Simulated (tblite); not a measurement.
## CH8O4Si3: geometry relaxation (part 1 of 2)

- system: CH8O4Si3
- method: GFN2-xTB geometry optimisation, gas phase (tblite 0.8.0)

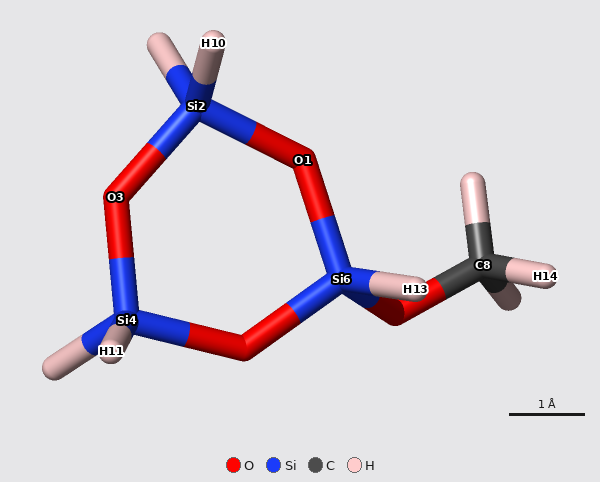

Fig. 1: The starting structure (stick view, seen at a tilt; atoms are numbered from 1 in the order of the input). Bond lengths as drawn: C–H 1.09 to 1.12 Å, C–O 1.40 Å, H–Si 1.45 to 1.50 Å and O–Si 1.64 to 1.67 Å.

### Input file
```
{"job": {"kind": "relax", "xc": "GFN2-xTB", "basis": "xTB"}, "charge": 0, "multiplicity": 1}
O      0.155995     0.951719     0.503051
Si    -1.281758     1.768350     0.621822
O     -2.482634     0.726684     0.124120
Si    -2.483924    -0.870363    -0.295957
O     -0.899910    -1.391448    -0.269407
Si     0.486732    -0.664025     0.229784
O      1.684740    -0.814778    -0.928691
C      2.954823    -0.310367    -0.642289
H     -1.231057     2.959972    -0.269639
H     -1.495718     2.171387     2.021024
H     -3.274539    -1.638799     0.719843
H     -3.066796    -1.032202    -1.609699
H      0.941963    -1.307112     1.485808
H      3.424306    -0.823915     0.230876
H      3.621515    -0.515723    -1.494672
H      2.967710     0.770047    -0.470810
```

The first line tells a small driver script what to run in tblite; the rest is the geometry in Å.

Hardware: 1 CPU thread, shared host.

Launched with:
```bash
OMP_NUM_THREADS=1 python <driver script> task.json out
```

### The program's output
```
step      E/eV     max force
  0    -763.30267    1.674
  1    -763.40676    0.820
  2    -763.48926    0.573
  3    -763.51909    0.461
  4    -763.54682    0.363
  5    -763.56498    0.371
  6    -763.59813    0.526
  7    -763.62975    0.585
  8    -763.65128    0.333
  9    -763.65927    0.176
 10    -763.66534    0.187
 11    -763.66994    0.196
 12    -763.67339    0.115
 13    -763.67546    0.113
 14    -763.67668    0.097
 15    -763.67770    0.076
 16    -763.67895    0.078
 17    -763.68051    0.096
 18    -763.68221    0.100
 19    -763.68368    0.089
 20    -763.68477    0.085
 21    -763.68569    0.078
 22    -763.68663    0.088
 23    -763.68750    0.073
 24    -763.68812    0.079
 25    -763.68857    0.085
 26    -763.68898    0.067
 27    -763.68937    0.044
 28    -763.68965    0.037
 29    -763.68986    0.036
 30    -763.69009    0.044
 31    -763.69041    0.060
 32    -763.69078    0.053
 33    -763.69110    0.041
 34    -763.69132    0.039
 35    -763.69152    0.033
 36    -763.69172    0.040
 37    -763.69188    0.031
 38    -763.69197    0.019
 39    -763.69205    0.022
 40    -763.69217    0.032
 41    -763.69233    0.038
 42    -763.69248    0.031
 43    -763.69258    0.027
 44    -763.69267    0.024
 45    -763.69280    0.036
 46    -763.69301    0.043
 47    -763.69331    0.047
 48    -763.69361    0.043
 49    -763.69382    0.038
 50    -763.69397    0.025
 51    -763.69410    0.025
 52    -763.69420    0.025
 53    -763.69427    0.020
 54    -763.69434    0.025
 55    -763.69443    0.024
 56    -763.69453    0.026
 57    -763.69463    0.019
 58    -763.69469    0.016
 59    -763.69473    0.011
 60    -763.69474    0.008
 61    -763.69476    0.008
 62    -763.69477    0.010
 63    -763.69479    0.011
 64    -763.69481    0.008
```

### Trajectory as extended XYZ (Å, eV, eV/Å), 33 frames, from step=0 to step=64
```
16
Properties=species:S:1:pos:R:3:forces:R:3 step=0 energy=-763.30267
O     0.1560    0.9517    0.5031   -0.4930  -0.6410  -0.0400
Si   -1.2818    1.7684    0.6218    0.0700  -0.4350  -0.4040
O    -2.4826    0.7267    0.1241    0.6810  -0.0640   0.1560
Si   -2.4839   -0.8704   -0.2960    0.5840   0.0700   0.8010
O    -0.8999   -1.3914   -0.2694   -0.1340   0.6240   0.1050
Si    0.4867   -0.6640    0.2298    0.0780   0.3810  -0.6180
O     1.6847   -0.8148   -0.9287   -1.1440   0.3210   1.1800
C     2.9548   -0.3104   -0.6423    0.9530  -0.3750  -0.0040
H    -1.2311    2.9600   -0.2696   -0.0030  -0.6450   0.1500
H    -1.4957    2.1714    2.0210    0.0160  -0.3220  -0.2340
H    -3.2745   -1.6388    0.7198    0.5550   0.4100  -0.2910
H    -3.0668   -1.0322   -1.6097    0.2010   0.1360  -0.2100
H     0.9420   -1.3071    1.4858   -0.3150   0.3200  -0.3830
H     3.4243   -0.8239    0.2309   -0.4840   0.3580  -0.3480
H     3.6215   -0.5157   -1.4947   -0.3420   0.0040   0.0290
H     2.9677    0.7700   -0.4708   -0.2240  -0.1420   0.1100
16
Properties=species:S:1:pos:R:3:forces:R:3 step=2 energy=-763.48926
O     0.1350    0.9260    0.5015   -0.1040   0.0230   0.0430
Si   -1.2778    1.7503    0.6078    0.0790  -0.0450   0.1210
O    -2.4547    0.7232    0.1309    0.0460  -0.1230   0.0400
Si   -2.4610   -0.8672   -0.2693    0.0460   0.1100  -0.2250
O    -0.9034   -1.3652   -0.2657    0.1350   0.0900  -0.0700
Si    0.4830   -0.6481    0.2134   -0.3670   0.0530   0.4210
O     1.6548   -0.7977   -0.8835    0.5010   0.2080  -0.0630
C     2.9742   -0.3199   -0.6426   -0.5460   0.1450  -0.0960
H    -1.2309    2.9302   -0.2643    0.0340  -0.3780  -0.0720
H    -1.4945    2.1551    2.0084    0.0420  -0.3080  -0.2310
H    -3.2492   -1.6206    0.7091    0.3030   0.1630   0.0830
H    -3.0538   -1.0245   -1.6129    0.3830   0.1930   0.2570
H     0.9260   -1.2914    1.4672   -0.2970   0.2280  -0.2040
H     3.4062   -0.8124    0.2214   -0.0340  -0.0890   0.2090
H     3.6089   -0.5185   -1.5000   -0.1700  -0.1490  -0.2560
H     2.9587    0.7600   -0.4665   -0.0520  -0.1210   0.0430
16
Properties=species:S:1:pos:R:3:forces:R:3 step=4 energy=-763.54682
O     0.1227    0.9196    0.5044    0.2270   0.2600   0.1110
Si   -1.2733    1.7406    0.6082   -0.0850   0.0210   0.0850
O    -2.4423    0.7161    0.1361   -0.2100   0.0400   0.0280
Si   -2.4487   -0.8599   -0.2697    0.0000   0.0280  -0.1880
O    -0.8983   -1.3519   -0.2695    0.0830  -0.2050  -0.2000
Si    0.4692   -0.6397    0.2223    0.1040  -0.0060  -0.0450
O     1.6567   -0.7813   -0.8661   -0.1830  -0.0380  -0.1810
C     2.9624   -0.3192   -0.6460   -0.0270   0.0100   0.0660
H    -1.2287    2.8977   -0.2677    0.0450  -0.1170  -0.2360
H    -1.4920    2.1313    1.9927   -0.0080  -0.1890   0.0930
H    -3.2218   -1.6045    0.7106    0.1730   0.0340   0.2130
H    -3.0273   -1.0104   -1.6023    0.2560   0.1500   0.0050
H     0.9032   -1.2737    1.4520   -0.1550   0.0030   0.2400
H     3.3957   -0.8108    0.2261   -0.0010  -0.0430   0.0390
H     3.5918   -0.5272   -1.5138   -0.2450  -0.0830  -0.0480
H     2.9523    0.7527   -0.4621    0.0260   0.1350   0.0180
16
Properties=species:S:1:pos:R:3:forces:R:3 step=6 energy=-763.59813
O     0.1303    0.9336    0.5163    0.2300   0.0520   0.0570
Si   -1.2755    1.7318    0.6136   -0.0470  -0.0490  -0.1550
O    -2.4479    0.7131    0.1436   -0.1540   0.1270   0.0300
Si   -2.4343   -0.8514   -0.2812    0.1990  -0.1060   0.3710
O    -0.8864   -1.3551   -0.2905    0.0360  -0.0790  -0.1720
Si    0.4617   -0.6302    0.2278    0.1080   0.1020  -0.2230
O     1.6451   -0.7685   -0.8652   -0.3710  -0.0920  -0.0720
C     2.9475   -0.3172   -0.6443    0.2140  -0.0690   0.0480
H    -1.2228    2.8566   -0.2918    0.0240   0.0450  -0.2600
H    -1.4908    2.0926    1.9882   -0.0780  -0.0310   0.4100
H    -3.1799   -1.5858    0.7297    0.1340   0.0000   0.1380
H    -2.9813   -0.9842   -1.5961   -0.0260   0.0580  -0.5220
H     0.8679   -1.2566    1.4590   -0.0570  -0.0940   0.3990
H     3.3850   -0.8129    0.2332   -0.0710   0.0330  -0.1810
H     3.5542   -0.5423   -1.5304   -0.1880   0.0260   0.1680
H     2.9484    0.7559   -0.4566    0.0490   0.0760  -0.0350
16
Properties=species:S:1:pos:R:3:forces:R:3 step=8 energy=-763.65128
O     0.1522    0.9550    0.5344   -0.0540  -0.1420  -0.0330
Si   -1.2791    1.7205    0.6145    0.0720   0.0600  -0.0470
O    -2.4649    0.7154    0.1545    0.0630   0.0140   0.0110
Si   -2.4072   -0.8472   -0.2793    0.0460  -0.1000   0.1440
O    -0.8665   -1.3629   -0.3272    0.0620   0.1760  -0.0220
Si    0.4552   -0.6143    0.2302    0.0250   0.0040   0.0710
O     1.6195   -0.7565   -0.8717   -0.0680  -0.0200   0.0930
C     2.9305   -0.3159   -0.6414   -0.0110  -0.0330  -0.0700
H    -1.2139    2.8072   -0.3388   -0.0080   0.0730  -0.1290
H    -1.4938    2.0409    2.0057   -0.0630   0.0360   0.2300
H    -3.1187   -1.5631    0.7640    0.0610  -0.0800   0.0860
H    -2.9227   -0.9466   -1.6169   -0.0550   0.0110  -0.3280
H     0.8181   -1.2389    1.4897   -0.0550  -0.0050   0.1450
H     3.3680   -0.8159    0.2332   -0.1080   0.0130  -0.2210
H     3.4977   -0.5603   -1.5429    0.0720   0.0930   0.1600
H     2.9468    0.7619   -0.4528    0.0220  -0.1000  -0.0910
16
Properties=species:S:1:pos:R:3:forces:R:3 step=10 energy=-763.66534
O     0.1547    0.9546    0.5371   -0.1070  -0.0210   0.0000
Si   -1.2770    1.7226    0.6145    0.0000   0.0850   0.0850
O    -2.4657    0.7161    0.1573    0.1280  -0.0610   0.0070
Si   -2.4011   -0.8506   -0.2762   -0.0850   0.0220  -0.1650
O    -0.8589   -1.3566   -0.3370   -0.0020   0.1230  -0.0070
Si    0.4560   -0.6121    0.2361   -0.0020  -0.0610   0.1610
O     1.6115   -0.7558   -0.8700    0.0450  -0.0150   0.0490
C     2.9240   -0.3167   -0.6442   -0.1160   0.0070  -0.0640
H    -1.2123    2.8008   -0.3564   -0.0090   0.0060  -0.0200
H    -1.4977    2.0315    2.0206   -0.0130   0.0140  -0.0320
H    -3.1023   -1.5635    0.7772    0.0630  -0.0770   0.0370
H    -2.9115   -0.9376   -1.6360    0.0480   0.0100   0.0390
H     0.8042   -1.2356    1.5052   -0.0510   0.0230   0.0560
H     3.3595   -0.8171    0.2226   -0.0340  -0.0660  -0.0400
H     3.4903   -0.5596   -1.5386    0.1480   0.0350  -0.0410
H     2.9478    0.7590   -0.4570   -0.0140  -0.0260  -0.0640
16
Properties=species:S:1:pos:R:3:forces:R:3 step=12 energy=-763.67339
O     0.1490    0.9518    0.5388   -0.0180   0.0630   0.0560
Si   -1.2759    1.7290    0.6184   -0.0440   0.0340   0.0430
O    -2.4571    0.7131    0.1596    0.0430  -0.0280   0.0090
Si   -2.4019   -0.8518   -0.2815   -0.0510   0.0440  -0.0930
O    -0.8554   -1.3440   -0.3431   -0.0420  -0.0010  -0.0240
Si    0.4567   -0.6140    0.2480   -0.0330  -0.0130   0.0470
O     1.6065   -0.7569   -0.8644   -0.0060  -0.0370  -0.0090
C     2.9164   -0.3179   -0.6502    0.0250  -0.0110  -0.0250
H    -1.2121    2.7980   -0.3675   -0.0090  -0.0240   0.0520
H    -1.5012    2.0281    2.0286   -0.0020   0.0300  -0.0910
H    -3.0882   -1.5689    0.7861    0.0830  -0.0310  -0.0630
H    -2.9034   -0.9323   -1.6473    0.0430   0.0000   0.1020
H     0.7932   -1.2327    1.5194   -0.0270  -0.0010   0.0810
H     3.3516   -0.8217    0.2123    0.0220  -0.0670   0.0450
H     3.4960   -0.5561   -1.5377    0.0590  -0.0040  -0.0990
H     2.9472    0.7558   -0.4641   -0.0410   0.0440  -0.0290
16
Properties=species:S:1:pos:R:3:forces:R:3 step=14 energy=-763.67668
O     0.1461    0.9537    0.5435    0.0370   0.0190   0.0590
Si   -1.2773    1.7322    0.6214   -0.0040  -0.0220  -0.0260
O    -2.4516    0.7106    0.1616   -0.0450   0.0250   0.0090
Si   -2.4027   -0.8499   -0.2869    0.0370   0.0110   0.0460
O    -0.8551   -1.3382   -0.3483    0.0000  -0.0290  -0.0140
Si    0.4544   -0.6140    0.2553   -0.0140   0.0250  -0.0240
O     1.6029   -0.7583   -0.8613   -0.0100  -0.0230   0.0160
C     2.9144   -0.3193   -0.6541    0.0570  -0.0220   0.0010
H    -1.2123    2.7929   -0.3709   -0.0120   0.0120   0.0410
H    -1.5031    2.0262    2.0277   -0.0220   0.0620  -0.0090
H    -3.0743   -1.5716    0.7871    0.0540  -0.0310  -0.0740
H    -2.8954   -0.9284   -1.6484   -0.0200  -0.0080  -0.0170
H     0.7844   -1.2302    1.5304   -0.0260   0.0040   0.0530
H     3.3483   -0.8267    0.2096    0.0250  -0.0110  -0.0100
H     3.4984   -0.5556   -1.5429   -0.0280  -0.0020  -0.0280
H     2.9442    0.7561   -0.4686   -0.0300  -0.0080  -0.0230
16
Properties=species:S:1:pos:R:3:forces:R:3 step=16 energy=-763.67895
O     0.1471    0.9567    0.5513    0.0210  -0.0400   0.0300
Si   -1.2786    1.7329    0.6222    0.0320  -0.0330  -0.0110
O    -2.4519    0.7108    0.1635   -0.0580   0.0310   0.0060
Si   -2.4010   -0.8474   -0.2886    0.0620   0.0000   0.0200
O    -0.8547   -1.3372   -0.3524    0.0600   0.0030   0.0070
Si    0.4520   -0.6127    0.2590    0.0320   0.0080   0.0010
O     1.6013   -0.7612   -0.8584    0.0200  -0.0040   0.0500
C     2.9164   -0.3216   -0.6565   -0.0250  -0.0140   0.0010
H    -1.2134    2.7914   -0.3693   -0.0090   0.0420   0.0070
H    -1.5061    2.0307    2.0256   -0.0310   0.0670   0.0260
H    -3.0620   -1.5766    0.7816    0.0040  -0.0580  -0.0180
H    -2.8921   -0.9269   -1.6489   -0.0370  -0.0020  -0.0490
H     0.7770   -1.2282    1.5408   -0.0410   0.0350  -0.0310
H     3.3491   -0.8312    0.2077    0.0330   0.0270  -0.0500
H     3.4985   -0.5556   -1.5491   -0.0630  -0.0070   0.0210
H     2.9400    0.7555   -0.4733    0.0000  -0.0560  -0.0100
16
Properties=species:S:1:pos:R:3:forces:R:3 step=18 energy=-763.68221
O     0.1495    0.9583    0.5656   -0.0310  -0.0460  -0.0090
Si   -1.2784    1.7327    0.6233    0.0190   0.0070   0.0400
O    -2.4561    0.7134    0.1664    0.0020  -0.0100  -0.0020
Si   -2.3954   -0.8437   -0.2913    0.0210  -0.0090  -0.0630
O    -0.8501   -1.3348   -0.3573    0.0700   0.0440   0.0130
Si    0.4517   -0.6113    0.2656    0.0510  -0.0200   0.0460
O     1.6009   -0.7677   -0.8504    0.0300  -0.0100   0.0300
C     2.9180   -0.3266   -0.6607   -0.0910   0.0040  -0.0010
H    -1.2164    2.7949   -0.3646    0.0050   0.0250  -0.0100
H    -1.5135    2.0461    2.0238   -0.0210   0.0400   0.0010
H    -3.0443   -1.5912    0.7705   -0.0320  -0.0570   0.0260
H    -2.8922   -0.9261   -1.6526   -0.0080   0.0160   0.0060
H     0.7638   -1.2231    1.5552   -0.0350   0.0430  -0.0830
H     3.3542   -0.8366    0.2005    0.0600   0.0420  -0.0350
H     3.4962   -0.5555   -1.5568   -0.0790  -0.0360   0.0150
H     2.9336    0.7506   -0.4821    0.0400  -0.0340   0.0260
16
Properties=species:S:1:pos:R:3:forces:R:3 step=20 energy=-763.68477
O     0.1494    0.9568    0.5768   -0.0450   0.0130  -0.0180
Si   -1.2776    1.7329    0.6260   -0.0320   0.0400   0.0280
O    -2.4587    0.7147    0.1687    0.0640  -0.0450  -0.0040
Si   -2.3891   -0.8417   -0.2955   -0.0240  -0.0280  -0.0280
O    -0.8427   -1.3301   -0.3608   -0.0030   0.0320  -0.0150
Si    0.4541   -0.6106    0.2725    0.0020   0.0000   0.0160
O     1.6010   -0.7738   -0.8418   -0.0020  -0.0320  -0.0140
C     2.9155   -0.3307   -0.6638   -0.0180   0.0090   0.0040
H    -1.2183    2.7986   -0.3611    0.0170  -0.0120   0.0000
H    -1.5207    2.0609    2.0225   -0.0100   0.0160  -0.0100
H    -3.0315   -1.6058    0.7622   -0.0170  -0.0130  -0.0050
H    -2.8926   -0.9243   -1.6558    0.0160   0.0250   0.0290
H     0.7511   -1.2167    1.5624    0.0070  -0.0090  -0.0010
H     3.3621   -0.8380    0.1924    0.0650   0.0250   0.0020
H     3.4886   -0.5579   -1.5624   -0.0640  -0.0480  -0.0270
H     2.9310    0.7450   -0.4872    0.0440   0.0270   0.0410
16
Properties=species:S:1:pos:R:3:forces:R:3 step=22 energy=-763.68663
O     0.1463    0.9566    0.5827   -0.0110   0.0430  -0.0100
Si   -1.2792    1.7350    0.6292   -0.0380   0.0170  -0.0170
O    -2.4560    0.7122    0.1703    0.0450  -0.0330   0.0050
Si   -2.3854   -0.8426   -0.2992   -0.0180  -0.0310   0.0470
O    -0.8375   -1.3247   -0.3648   -0.0440  -0.0110  -0.0340
Si    0.4556   -0.6093    0.2776   -0.0440   0.0300  -0.0260
O     1.6004   -0.7791   -0.8364   -0.0140  -0.0100   0.0120
C     2.9124   -0.3326   -0.6653    0.0680   0.0010   0.0030
H    -1.2180    2.7987   -0.3600    0.0170  -0.0120  -0.0020
H    -1.5263    2.0702    2.0217   -0.0130   0.0130   0.0200
H    -3.0235   -1.6152    0.7574   -0.0070   0.0110  -0.0280
H    -2.8906   -0.9203   -1.6566    0.0040   0.0200  -0.0140
H     0.7423   -1.2126    1.5665    0.0350  -0.0450   0.0670
H     3.3717   -0.8363    0.1870    0.0310   0.0040   0.0040
H     3.4765   -0.5637   -1.5680   -0.0290  -0.0210  -0.0390
H     2.9327    0.7430   -0.4869    0.0190   0.0250   0.0140
16
Properties=species:S:1:pos:R:3:forces:R:3 step=24 energy=-763.68812
O     0.1429    0.9592    0.5876    0.0170   0.0210  -0.0100
Si   -1.2827    1.7382    0.6317   -0.0040  -0.0090  -0.0150
O    -2.4513    0.7080    0.1720   -0.0160  -0.0040   0.0180
Si   -2.3837   -0.8451   -0.3010   -0.0020  -0.0120   0.0290
O    -0.8351   -1.3206   -0.3704   -0.0110  -0.0320  -0.0220
Si    0.4543   -0.6068    0.2818   -0.0340   0.0140   0.0040
O     1.6003   -0.7846   -0.8303    0.0100   0.0370   0.0690
C     2.9130   -0.3343   -0.6668    0.0460  -0.0060  -0.0040
H    -1.2168    2.7992   -0.3587    0.0100   0.0040  -0.0180
H    -1.5325    2.0807    2.0218   -0.0160   0.0040   0.0210
H    -3.0174   -1.6244    0.7510   -0.0260   0.0010  -0.0010
H    -2.8891   -0.9157   -1.6578   -0.0060   0.0140  -0.0310
H     0.7367   -1.2117    1.5742    0.0210  -0.0200   0.0160
H     3.3828   -0.8350    0.1823    0.0030  -0.0110  -0.0090
H     3.4648   -0.5699   -1.5759    0.0040   0.0120  -0.0240
H     2.9354    0.7422   -0.4864    0.0040  -0.0130  -0.0210
16
Properties=species:S:1:pos:R:3:forces:R:3 step=26 energy=-763.68898
O     0.1418    0.9620    0.5893    0.0050  -0.0040  -0.0090
Si   -1.2850    1.7400    0.6324    0.0110  -0.0040   0.0100
O    -2.4498    0.7053    0.1741   -0.0360   0.0030   0.0240
Si   -2.3839   -0.8472   -0.3009    0.0000   0.0070  -0.0320
O    -0.8349   -1.3206   -0.3743    0.0220  -0.0110   0.0070
Si    0.4515   -0.6052    0.2848    0.0010  -0.0130   0.0390
O     1.6015   -0.7855   -0.8226    0.0180   0.0350   0.0530
C     2.9164   -0.3355   -0.6679   -0.0160  -0.0010  -0.0020
H    -1.2157    2.8008   -0.3585    0.0020  -0.0030  -0.0160
H    -1.5369    2.0876    2.0228   -0.0100  -0.0100  -0.0120
H    -3.0172   -1.6300    0.7470   -0.0350  -0.0070   0.0180
H    -2.8896   -0.9130   -1.6598    0.0030   0.0130   0.0020
H     0.7360   -1.2129    1.5791   -0.0060   0.0110  -0.0370
H     3.3898   -0.8353    0.1793    0.0130  -0.0180  -0.0100
H     3.4600   -0.5722   -1.5818    0.0110   0.0160  -0.0080
H     2.9373    0.7411   -0.4879    0.0170  -0.0140  -0.0270
16
Properties=species:S:1:pos:R:3:forces:R:3 step=28 energy=-763.68965
O     0.1413    0.9641    0.5899   -0.0120  -0.0090   0.0020
Si   -1.2864    1.7408    0.6331   -0.0030  -0.0010   0.0040
O    -2.4506    0.7032    0.1777   -0.0190  -0.0020   0.0230
Si   -2.3836   -0.8487   -0.3019   -0.0010   0.0120  -0.0220
O    -0.8336   -1.3213   -0.3772    0.0090   0.0140   0.0290
Si    0.4490   -0.6041    0.2891    0.0170  -0.0100   0.0220
O     1.6029   -0.7836   -0.8127    0.0020  -0.0020  -0.0090
C     2.9188   -0.3365   -0.6687   -0.0180   0.0040   0.0030
H    -1.2143    2.8007   -0.3599   -0.0040  -0.0180  -0.0030
H    -1.5411    2.0915    2.0230   -0.0050  -0.0160  -0.0270
H    -3.0190   -1.6339    0.7450   -0.0190   0.0090  -0.0050
H    -2.8893   -0.9093   -1.6618    0.0080   0.0090   0.0160
H     0.7349   -1.2133    1.5809   -0.0170   0.0060  -0.0100
H     3.3961   -0.8366    0.1761    0.0250  -0.0160  -0.0120
H     3.4560   -0.5731   -1.5870    0.0030   0.0090   0.0080
H     2.9404    0.7396   -0.4905    0.0320   0.0110  -0.0160
```

Timing: the GFN2-xTB geometry optimisation behind this (16 atoms in its input) took 3 s of wall time on one thread of Arm Neoverse V1. The machine was shared with other jobs, which can slow a run.
